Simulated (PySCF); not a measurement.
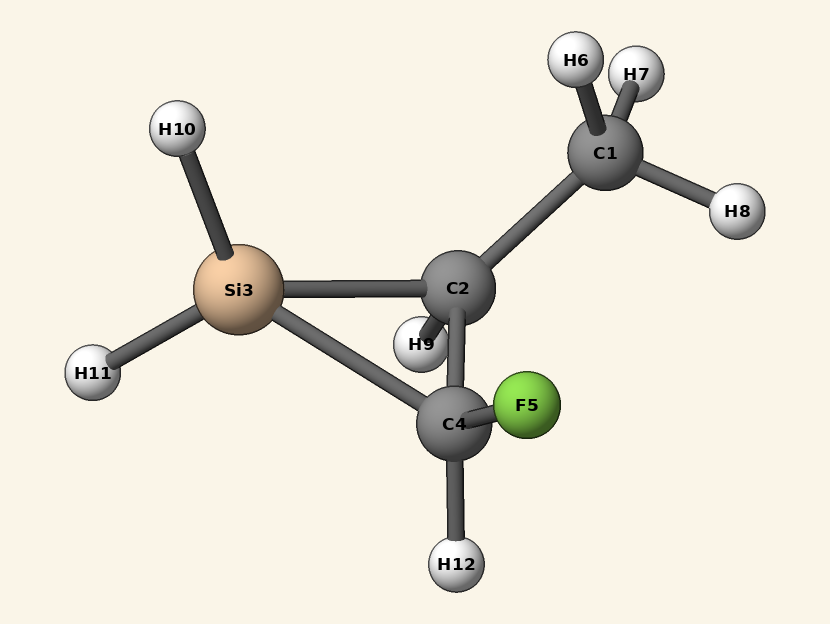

The questions are on isotropic NMR shieldings of the H atoms. Geometry: a frame of a GFN2-xTB molecular-dynamics simulation, not a minimum. Method: GIAO PBE0/pcSseg-1 NMR shielding, non-relativistic, gas phase (PySCF 2.14.0).

Q: Which H atom is the most shielded (lowest chemical shift)?

A: H6 (30.50 ppm).

Q: Which H atom is the least shielded (highest chemical shift)?

A: H12 (26.03 ppm).

Q: How wide is the range of H shifts?

A: 4.47 ppm.

Give the isotropic NMR shieldings of the H atoms atom by atom.

```json
{"atom": "H6", "σ (ppm)": "30.50"}
{"atom": "H7", "σ (ppm)": "28.95"}
{"atom": "H8", "σ (ppm)": "30.47"}
{"atom": "H9", "σ (ppm)": "28.12"}
{"atom": "H10", "σ (ppm)": "27.28"}
{"atom": "H11", "σ (ppm)": "27.92"}
{"atom": "H12", "σ (ppm)": "26.03"}
```

The PBE0/pcSseg-1 NMR shielding run behind this (12 atoms in its input) took 20 s (wall time) on one thread (processor not recorded).
